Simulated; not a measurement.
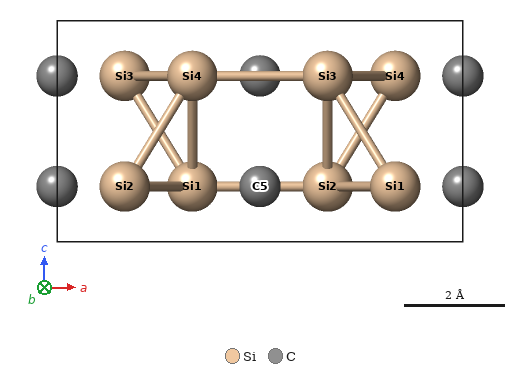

The input geometry (ball-and-stick view of the cell 2 times as large as that of the calculation, set on its symmetry axes, along the b axis; atoms are numbered from 1 in the order of the input).

## Single-point calculation, with input and output: Si2C

- system: Si2C (Cmcm, 6 atoms in the cell)
- method: DFT PBE, scalar-relativistic, plane waves, PAW, spin-polarised

The structure was made by a generator, so it may or may not be a known phase. Figures and captions count atoms from 1; the log counts them from 0 in places.

Input file
```yaml
crystal:
  lattice:
    - [4.0948991, -2.3641911, 0.0]
    - [4.0948991, 2.3641911, 0.0]
    - [0.0, 0.0, 4.46293043]
  atoms:
    - { symbol: Si, position: [0.66666667, 0.0, 0.25] }
    - { symbol: Si, position: [0.0, 0.33333333, 0.25] }
    - { symbol: Si, position: [0.33333333, 0.0, 0.75] }
    - { symbol: Si, position: [0.0, 0.66666667, 0.75] }
    - { symbol: C, position: [0.33333333, 0.66666667, 0.25], spin: 1.0 }
    - { symbol: C, position: [0.66666667, 0.33333333, 0.75], spin: 1.0 }
basis:
  ecutwfc: 420
kpoints:
  mp_grid: { grid: [6, 6, 4] }
hamiltonian:
  xc: pbe
scf:
  occupations: { method: gaussian, width: 0.1 }
  lower_state_search: "off"
output:
  forces: true
  stress: true
  eigenvalues: true
  populations: true
magnetization:
  spin_polarized: true
```

Hardware: 1 thread of Arm Neoverse V1, 24 GiB of memory available, shared host.

Launch command:
```bash
dft run input.yaml --threads 1 --pin off --max-ram 2560MiB --backend cpu --events-out ev --progress --plain --runs-dir out
```

The program's output
```
Engine: dft, aarch64-unknown-linux-gnu
Pseudopotentials: kind: paw
Pseudopotential: Si, paw, valence charge 4, recommended cutoff 420 eV (normal), Si.paw
Pseudopotential: C, paw, valence charge 4, recommended cutoff 420 eV (normal), C.paw
Functional definition: PBE
  parameter kappa = 0.804
  parameter beta = 0.06672455060314922
  exchange = pbe_x(kappa = kappa, mu = beta*pi^2/3)
  correlation = pbe_c(beta = beta)
Crystal: 6 atoms, lattice volume = 86.412 Å³
Basis set: ecut = 420 eV, 1701 PW (Γ), exchange–correlation on 64×64×60 points (8 copies of the dense FFT grid, shifted against one another)
Bands: 19, of which v1, the nominal top of the filled ones, is band 12 counted from 1 (11 counted from 0)
Symmetry: 8 space group operations
Space group: Cmcm (ITA 63), of the structure as read, at distance tolerance 4.4e-5 Å
Magnetic group: BNS 63.457 (UNI 555), of the structure as read, at distance tolerance 4.4e-5 Å
k-points: 39 of 144
Non-local potential: Si, projectors of the file, l = 0: 2, l = 1: 2, l = 2: 2
Non-local potential: C, projectors of the file, l = 0: 2, l = 1: 2, l = 2: 1
PAW form: soft (Blöchl's): semilocal exchange-correlation on the pseudo side does not see the compensation charge
PAW one-centre angular grid: Si, 110 points (default); XC on 64 Gauss nodes
PAW one-centre angular grid: C, 110 points (default); XC on 64 Gauss nodes
Initial density: superposition of atomic densities (chi_scale 0.1, normalization cell, long waves kept (reshape's long-wave potential 0.02 eV rms))
Starting moments: Σ|m| = 2 μB on 2 of 6 sites
Initial wavefunctions: pseudopotential atomic-orbital guess
Functional: x = pbe(κ = 0.804, μ = 0.2195149727645171), c = pbe(β = 0.06672455060314922)
iter 1 solved again at ethr=1.58e-3 eV; its pass at ethr=3.10e-3 eV (dr2=3.78e-1 eV) is discarded
SCF iter   1: F=—  HF=-3033.736942 eV  |F-HF|=—  |Δ(HF+E_count)|=         —  Δρ=1.62e-2 (↑1.60e-2 ↓1.62e-2)  dr2=3.80e-1  dr2_m=1.24e-1  M=1.017 μB ∫|m|=1.080 μB  β_m=0.30  ethr=1.58e-3  ⟨swp⟩=1.0  Hψ=9911  notcnv=0
preconditioner: auto → Kerker (q_TF=auto, 2.204 Å⁻¹)  [metal: Δε(μ)=0.021 eV  Ē_g=7.617 eV  σ=0.100 eV  W_gap=0.12  n_scr=20 (ndim 8)  ℏωp=19.6 eV  f_vac=0.000  D(μ)=2.36/eV (n_scr^D=20)]
spin=Collinear: Kerker preconditioning applied to the charge; magnetization (m = ρ↑ − ρ↓) channel mixes plain (no charge-response kernel on spin).
SCF iter   2: F=—  HF=-3033.772140 eV  |F-HF|=—  |Δ(HF+E_count)|=   3.52e-2  Δρ=1.38e-2 (↑1.38e-2 ↓1.27e-2)  dr2=2.13e-1  dr2_m=9.14e-2  M=0.910 μB ∫|m|=0.958 μB  β_m=0.30  ethr=1.58e-3  ⟨swp⟩=1.0  Hψ=1482  notcnv=0
SCF iter   3: F=—  HF=-3033.772017 eV  |F-HF|=—  |Δ(HF+E_count)|=   1.23e-4  Δρ=9.83e-3 (↑9.83e-3 ↓8.51e-3)  dr2=8.52e-3  dr2_m=6.49e-2  M=0.818 μB ∫|m|=0.856 μB  β_m=0.30  ethr=8.88e-4  ⟨swp⟩=3.0  Hψ=2824  notcnv=0
SCF iter   4: F=—  HF=-3033.804053 eV  |F-HF|=—  |Δ(HF+E_count)|=   3.20e-2  Δρ=7.77e-3 (↑7.77e-3 ↓7.37e-3)  dr2=1.03e-3  dr2_m=4.52e-2  M=0.758 μB ∫|m|=0.784 μB  β_m=0.30  ethr=3.55e-5  ⟨swp⟩=2.3  Hψ=2360  notcnv=0
SCF iter   5: F=—  HF=-3033.826584 eV  |F-HF|=—  |Δ(HF+E_count)|=   2.25e-2  Δρ=6.36e-3 (↑6.31e-3 ↓6.36e-3)  dr2=2.05e-4  dr2_m=3.17e-2  M=0.710 μB ∫|m|=0.728 μB  β_m=0.30  ethr=4.28e-6  ⟨swp⟩=2.2  Hψ=2375  notcnv=0
SCF iter   6: F=—  HF=-3033.842324 eV  |F-HF|=—  |Δ(HF+E_count)|=   1.57e-2  Δρ=5.33e-3 (↑5.30e-3 ↓5.33e-3)  dr2=1.75e-5  dr2_m=2.24e-2  M=0.673 μB ∫|m|=0.684 μB  β_m=0.30  ethr=8.53e-7  ⟨swp⟩=2.0  Hψ=2484  notcnv=0
SCF iter   7: F=—  HF=-3033.853238 eV  |F-HF|=—  |Δ(HF+E_count)|=   1.09e-2  Δρ=4.55e-3 (↑4.55e-3 ↓4.42e-3)  dr2=3.88e-5  dr2_m=1.59e-2  M=0.643 μB ∫|m|=0.649 μB  β_m=0.30  ethr=7.30e-8  ⟨swp⟩=3.4  Hψ=3265  notcnv=0
SCF iter   8: F=—  HF=-3033.860813 eV  |F-HF|=—  |Δ(HF+E_count)|=   7.57e-3  Δρ=3.82e-3 (↑3.82e-3 ↓3.73e-3)  dr2=1.75e-5  dr2_m=1.13e-2  M=0.618 μB ∫|m|=0.622 μB  β_m=0.30  ethr=7.30e-8  ⟨swp⟩=3.4  Hψ=3173  notcnv=0
Mixer restart at iter 8: flushing history
spin-set hold released at iteration 8 (site moments contracting): the magnetisation degrees of freedom join the quasi-Newton model from the next iteration; the mixer history was flushed
SCF iter   9: F=—  HF=-3033.866127 eV  |F-HF|=—  |Δ(HF+E_count)|=   5.31e-3  Δρ=3.25e-3 (↑3.25e-3 ↓3.15e-3)  dr2=2.23e-5  dr2_m=8.12e-3  M=0.596 μB ∫|m|=0.598 μB  β_m=0.38  ethr=7.28e-8  ⟨swp⟩=3.2  Hψ=3056  notcnv=0  defer=1
SCF iter  10: F=—  HF=-3033.877611 eV  |F-HF|=—  |Δ(HF+E_count)|=   1.15e-2  Δρ=1.56e-3 (↑1.52e-3 ↓1.56e-3)  dr2=1.17e-5  dr2_m=1.87e-3  M=0.499 μB ∫|m|=0.499 μB  β_m=0.72  ethr=7.28e-8  ⟨swp⟩=3.1  Hψ=3439  notcnv=0  defer=1
SCF iter  11: F=—  HF=-3033.881709 eV  |F-HF|=—  |Δ(HF+E_count)|=   4.10e-3  Δρ=5.60e-4 (↑5.60e-4 ↓5.08e-4)  dr2=9.13e-6  dr2_m=2.23e-4  M=0.359 μB ∫|m|=0.359 μB  β_m=0.86  ethr=4.88e-8  ⟨swp⟩=3.2  Hψ=3560  notcnv=0  defer=4
SCF iter  12: F=—  HF=-3033.882443 eV  |F-HF|=—  |Δ(HF+E_count)|=   7.34e-4  Δρ=3.01e-4 (↑2.86e-4 ↓3.01e-4)  dr2=1.43e-5  dr2_m=6.64e-5  M=0.266 μB ∫|m|=0.266 μB  β_m=0.93  ethr=3.80e-8  ⟨swp⟩=3.4  Hψ=3355  notcnv=0  defer=5
SCF iter  13: F=—  HF=-3033.882825 eV  |F-HF|=—  |Δ(HF+E_count)|=   3.82e-4  Δρ=1.75e-4 (↑1.75e-4 ↓1.29e-4)  dr2=3.62e-5  dr2_m=1.43e-5  M=0.171 μB ∫|m|=0.171 μB  β_m=0.96  ethr=3.80e-8  ⟨swp⟩=3.4  Hψ=3255  notcnv=0  defer=5
SCF iter  14: F=—  HF=-3033.882876 eV  |F-HF|=—  |Δ(HF+E_count)|=   5.10e-5  Δρ=1.09e-4 (↑9.68e-5 ↓1.09e-4)  dr2=5.99e-7  dr2_m=8.34e-6  M=0.147 μB ∫|m|=0.147 μB  β_m=0.98  ethr=3.80e-8  ⟨swp⟩=2.0  Hψ=2380  notcnv=0  defer=5
SCF iter  15: F=—  HF=-3033.882947 eV  |F-HF|=—  |Δ(HF+E_count)|=   7.14e-5  Δρ=6.53e-5 (↑5.92e-5 ↓6.53e-5)  dr2=1.35e-7  dr2_m=3.04e-6  M=0.098 μB ∫|m|=0.098 μB  β_m=0.99  ethr=2.50e-9  ⟨swp⟩=3.1  Hψ=3341  notcnv=0  defer=6
SCF iter  16: F=—  HF=-3033.882979 eV  |F-HF|=—  |Δ(HF+E_count)|=   3.18e-5  Δρ=3.86e-5 (↑3.48e-5 ↓3.86e-5)  dr2=5.83e-8  dr2_m=1.05e-6  M=0.060 μB ∫|m|=0.060 μB  β_m=1.00  ethr=4.17e-10  ⟨swp⟩=8.7  Hψ=9064  notcnv=0
iter 17 did not close the SCF: its close was put off for a magnetic moment that had not settled (scf_convergence_deferred on its scf_iter line)
SCF iter  17: F=-3033.882997 eV  HF=-3033.882997 eV  |F-HF|=3.92e-8  |Δ(HF+E_count)|=   1.75e-5  Δρ=8.39e-6 (↑7.36e-6 ↓8.39e-6)  dr2=1.66e-8  dr2_m=4.47e-8  M=0.012 μB ∫|m|=0.012 μB  β_m=1.00  ethr=2.43e-10  ⟨swp⟩=7.5  Hψ=8007  notcnv=0
iter 18 did not close the SCF: its close was put off for a magnetic moment that had not settled (scf_convergence_deferred on its scf_iter line)
SCF iter  18: F=-3033.882997 eV  HF=-3033.882997 eV  |F-HF|=3.86e-9  |Δ(HF+E_count)|=   6.56e-7  Δρ=2.22e-6 (↑2.06e-6 ↓2.22e-6)  dr2=8.91e-11  dr2_m=3.62e-9  M=-0.003 μB ∫|m|=0.003 μB  β_m=1.00  ethr=6.93e-11  ⟨swp⟩=3.2  Hψ=7086  notcnv=0
iter 19 did not close the SCF: its close was put off for a magnetic moment that had not settled (scf_convergence_deferred on its scf_iter line)
SCF iter  19: F=-3033.882997 eV  HF=-3033.882997 eV  |F-HF|=5.82e-11  |Δ(HF+E_count)|=   5.56e-8  Δρ=4.72e-7 (↑3.42e-7 ↓4.72e-7)  dr2=1.14e-10  dr2_m=9.59e-11  M=0.000 μB ∫|m|=0.000 μB  β_m=1.00  ethr=1.00e-12  ⟨swp⟩=1.0  Hψ=5914  notcnv=0
iter 20 did not close the SCF: its close was put off for a magnetic moment that had not settled (scf_convergence_deferred on its scf_iter line)
SCF iter  20: F=-3033.882997 eV  HF=-3033.882997 eV  |F-HF|=2.27e-12  |Δ(HF+E_count)|=  5.03e-10  Δρ=2.22e-7 (↑2.22e-7 ↓2.13e-7)  dr2=4.63e-11  dr2_m=2.48e-11  M=0.000 μB ∫|m|=0.000 μB  β_m=0.98  ethr=1.00e-12  ⟨swp⟩=1.0  Hψ=4164  notcnv=0
SCF iter  21: F=-3033.882997 eV  HF=-3033.882997 eV  |F-HF|=9.09e-13  |Δ(HF+E_count)|=  2.58e-10  Δρ=6.33e-8 (↑6.33e-8 ↓5.84e-8)  dr2=3.78e-12  dr2_m=1.79e-12  M=0.000 μB ∫|m|=0.000 μB  ethr=1.00e-12  ⟨swp⟩=1.0  Hψ=4165  notcnv=0
WARN: the starting moments were not kept: the SCF closed with an absolute magnetisation of 6.6e-5 μB, where they sum to 2 μB in size (2 sites). That is at most 0.1 of that sum. Measured as dr2_m measures the in/out step, that magnetisation stands 4.9e-10 eV from none, at or under the dr2_threshold of 1.0e-7 eV: it is no larger than a step whose dr2_m would equal this threshold. The system may hold no moment; this SCF shows only that its start led to no more than that. To try another start: raise the starting moments (crystal.atoms[].spin, magnetization.per_species, magnetization.initial_magnetization, or on a non-collinear deck that types none of these the spinor_matrix: blocks that start its atoms; where the total moment is fixed, keep their sum and leave initial_magnetization as it is; typed ones take the place of any that the run laid by itself, positive ones on a crystal's lanthanoids without a Hubbard term where scf.initial_density.shell_occupations: [] is typed) or, if the notice of its spin-set hold's release reads "site moments contracting" or "site moments show no strong build", lengthen the hold (scf.mixing.spin_hold: { on: { confirm: 4 } }). Each may lead to a state that holds a moment. A second SCF, from the converged charge density, with the starting moments and any scf.initial_density.shell_occupations laid on it anew, would have followed, and was not run: the deck does not ask for one (magnetization.retry_lost_moments is false, the default). To let it run, set magnetization.retry_lost_moments: true and run the deck again, where that key's refused combinations let it; where memory then withholds it, that run's warning says so.
SCF 1 converged in 21 iterations: F = -3033.882997 eV  dr2 = 3.78e-12
  greatest PAW one-centre occupation: 0.741 electrons in one spin orbital (limit 2), on the C atom at site 5 (counted from 0), in its partial waves of l = 0
```

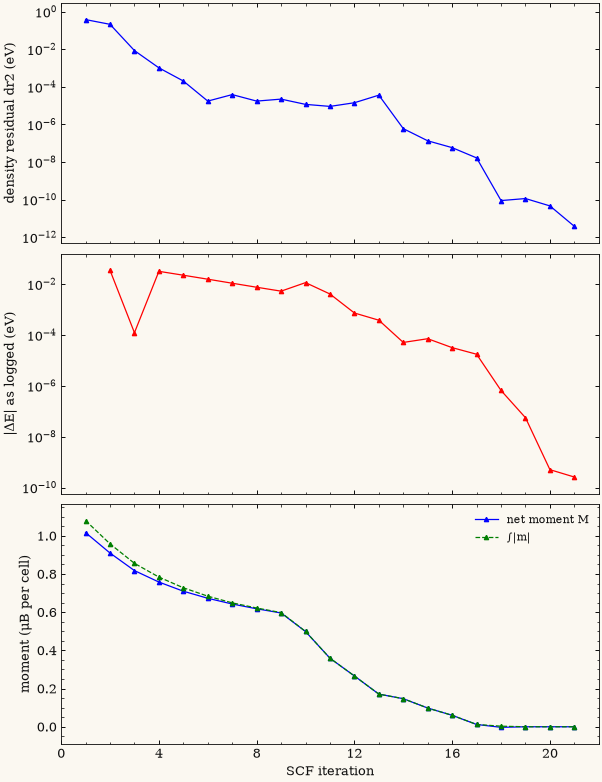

Convergence of the self-consistent field: density residual dr2, size of the energy change and magnetic moment against the SCF iteration. The residual falls unevenly and jumps up by a factor of two or more 2 times on the way down. The net moment goes from 1.0 to 0.0 μB per cell, and ∫|m| falls to zero.

```
SCF converged after 21 iterations
Magnetization: 0.0001 μB (12.0000 up, 12.0000 down)
Absolute magnetization: 0.0001 μB (∫|ρ↑−ρ↓|, with the PAW one-centre terms)
Spin contamination: 0.0000 ħ² per cell (⟨S²⟩ above its minimum at these occupations)
Per-site moments (μB) at R_I (Å): [(3.1889463878077877e-6, 1.1260972412390278), (3.188946387843631e-6, 1.1260972412390278), (3.1889463878209167e-6, 1.1260972412390278), (3.188946387883626e-6, 1.1260972412390278), (2.0244880134782016e-5, 1.1260972420644715), (2.0244880134754765e-5, 1.1260972420644715)]
Free energy (F): -3033.882997 eV
Harris-Foulkes:  -3033.882997 eV  (|F-HF|=9.09e-13)
Internal energy: -3033.850097 eV  (E = F + TS)
E sigma→0 (E₀):  -3033.866547 eV
Entropy (-TS):   -0.032901 eV (-5.483 meV/atom)
Fermi energy:    8.026529 eV
--- Per-component energies (eV) ---
  E_band       = 64.615266
  E_kinetic    = 300.930303
  E_local      = -157.527475  (includes V_loc(G=0)·N_el)
  E_nonlocal   = 156.197741
  E_hartree    = 37.094840
  E_xc         = -308.107195
  E_vxc        = -294.288136  (∫ρ·V_xc dr)
  E_paw        = -2241.946935  (= ΣΔE_a)
  E_vpaw       = -14.886868  (= ΣTr[D̂ρ^β])
  E_aug_tail   = 0.000032  (compensation charges beyond the density's cutoff)
  E_ewald      = -820.491409
  E_smearing   = -0.032901  (= −TS)
  E_closure    = 0.000000  (closes the sum)
  Σ components = -3033.882997   (vs F -3033.882997, Δ=0.00e0)
--- Forces (eV/Å), atoms counted from 1 ---
  atom   1  Si     0.41463313     0.23875408     0.00000000
  atom   2  Si    -0.41463313     0.23875408     0.00000000
  atom   3  Si    -0.41463313    -0.23875408     0.00000000
  atom   4  Si     0.41463313    -0.23875408     0.00000000
  atom   5  C      0.00000000     0.30098285     0.00000000
  atom   6  C      0.00000000    -0.30098285     0.00000000
  max |Σ_I F_I| component: 5.55e-17 eV/Å
--- Stress (GPa, compression-positive) ---
      -19.618637       0.000000       0.000000
        0.000000     -17.779086       0.000000
        0.000000       0.000000     -11.874496
  P = ⅓ Tr σ = -16.4241 GPa (-164.241 kbar)
--- Band table (eV; the first three rows and the last of 78) ---
  k-point 0 ↑: bands = ["-5.5934", "-0.6939", "0.8733", "2.2157", "2.2823", "2.5097", "2.5376", "3.8921", "3.8964", "7.1201", "7.3292", "8.0662", "8.1398", "8.2206", "8.7753", "9.0403", "9.3160", "9.4365", "9.4738"]
  k-point 1 ↑: bands = ["-5.1703", "-2.0271", "1.1033", "1.3236", "2.9452", "2.9697", "4.2788", "4.2901", "5.1464", "5.5418", "5.7895", "6.3430", "6.4102", "7.1660", "7.1932", "10.0807", "10.6419", "12.3754", "12.6059"]
  k-point 2 ↑: bands = ["-3.9274", "-3.9274", "1.4410", "1.4410", "4.1781", "4.1781", "4.3034", "4.3034", "4.5303", "4.5303", "5.4738", "5.4738", "5.4880", "5.4880", "9.2925", "9.2925", "12.4023", "12.4023", "13.7531"]
  k-point 38 ↓: bands = ["-2.3304", "-2.3304", "-1.6288", "-1.6288", "1.6325", "1.6325", "2.9630", "2.9630", "8.1925", "8.1925", "8.6156", "8.6156", "9.4799", "9.4799", "10.3032", "10.3032", "11.2616", "11.2616", "12.6703"]
--- Löwdin populations: 6 sites ---
  site symbol       q [e]    m [muB]
     0     Si      3.6912     0.0000
     1     Si      3.6912     0.0000
     2     Si      3.6912     0.0000
     3     Si      3.6912     0.0000
     4      C      4.4386     0.0000
     5      C      4.4386     0.0000
  spilling = 0.014918 (of n_electrons = 24.000000)
```

File populations.tsv
```
# site	symbol	l	j	q_up	q_dn
# orbitals = lowdin
# n_electrons = 24.000000
# spilling = 0.014918
0	Si	0_3S	-	0.736210	0.736209
0	Si	1_3P	-	1.109377	1.109374
1	Si	0_3S	-	0.736210	0.736209
1	Si	1_3P	-	1.109377	1.109374
2	Si	0_3S	-	0.736210	0.736209
2	Si	1_3P	-	1.109377	1.109374
3	Si	0_3S	-	0.736210	0.736209
3	Si	1_3P	-	1.109377	1.109374
4	C	0_2S	-	0.898139	0.898138
4	C	1_2P	-	1.321195	1.321172
5	C	0_2S	-	0.898139	0.898138
5	C	1_2P	-	1.321195	1.321172
```

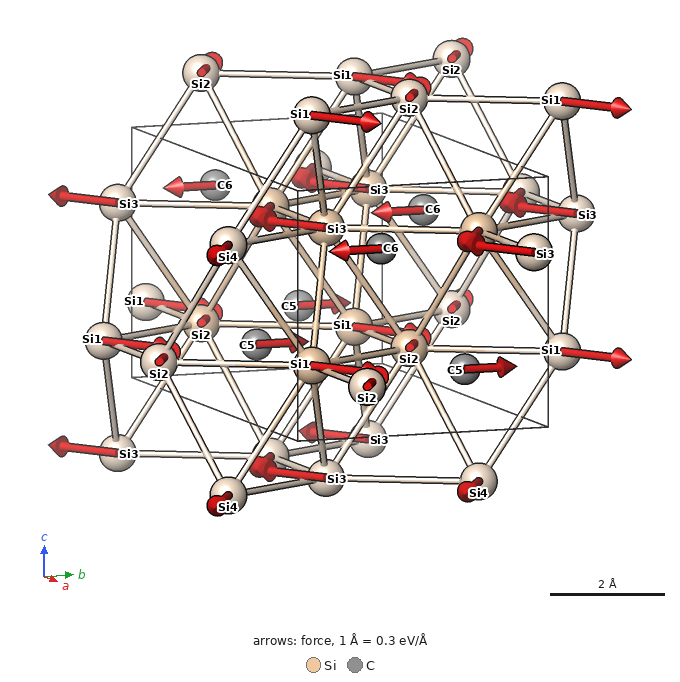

Forces on the atoms as red arrows (ball-and-stick view of the cell 2 times as large as that of the calculation, set on its symmetry axes, seen slightly off an axis; neighbours outside the cell are drawn fainter; atoms are numbered from 1 in the order of the input). The largest act on all 4 Si atoms (0.48 eV/Å); C5, C6 (0.30 eV/Å). The geometry is not a stationary point of this energy.

Key numbers

| quantity | value |
| --- | --- |
| outcome | converged |
| space group (tolerance 0.01 Å) | Cmcm (63) |
| electrons treated | 24 |
| free energy | −3033.8830 eV |
| Fermi energy | 8.027 eV |
| gap on the k-point mesh | none (metallic) |
| net moment of the cell | 0.00 μB |
| integrated absolute moment | 0.00 μB |
| pressure | −16.42 GPa |
| largest force (length of the vector) | 0.478 eV/Å |
| wall time | 24 s |
| peak memory | 0.38 GiB |

The program warns: some starting moments were not kept. The cell is under a tension of 16.4 GPa at this level, so it is not at its equilibrium volume.
